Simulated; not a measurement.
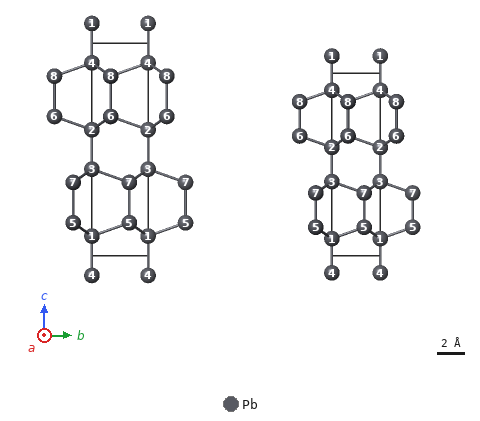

Two geometries of a crystal of Pb (built on the C_194 type) (coarse preliminary run), drawn at one scale. One is the start of a relaxation, the other its converged end. The picture is a ball-and-stick view of the cell of the calculation, seen along the a axis.

Level of theory: DFT PBE, scalar-relativistic, plane waves, PAW. Settings: plane-wave cutoff 420 eV; k-point mesh 6 × 6 × 2; occupations gaussian; smearing width 0.1 eV; no spin polarisation; cell and atoms relaxed; force threshold 0.04 eV/Å; at most 70 steps.

> Which one is relaxed?

The left one is the relaxed one. Case: C type (P6_3/mmc, No. 194). Over 5 accepted moves (7 points after the start) the energy falls by 1140 meV per atom. The largest force component goes from 0.12 to 0.013 eV/Å. The pressure goes from 35.21 to 0.29 GPa. The SCF was repeated twice at an unchanged geometry on a basis and grid sized afresh for the cell, which shifted the energy by 15.4 meV per atom at most. The largest moves relative to the cell, 0.019 Å, are those of 8 atoms (Pb1, Pb2, Pb3, Pb4 and others). Pb4 goes along +c. Cell: a = b 4.283 → 4.969 Å (+16.0 %), c 13.988 → 16.288 Å (+16.4 %). Volume +56.7 %. Near-neighbour distances that change, for instance: Pb5–Pb7 2.623 → 3.091 Å, Pb1–Pb5 2.623 → 3.044 Å, Pb1–Pb4 2.623 → 3.017 Å. The space group stays P6_3/mmc (No. 194). The run took of the order of 2.1 core-minutes on a shared host.
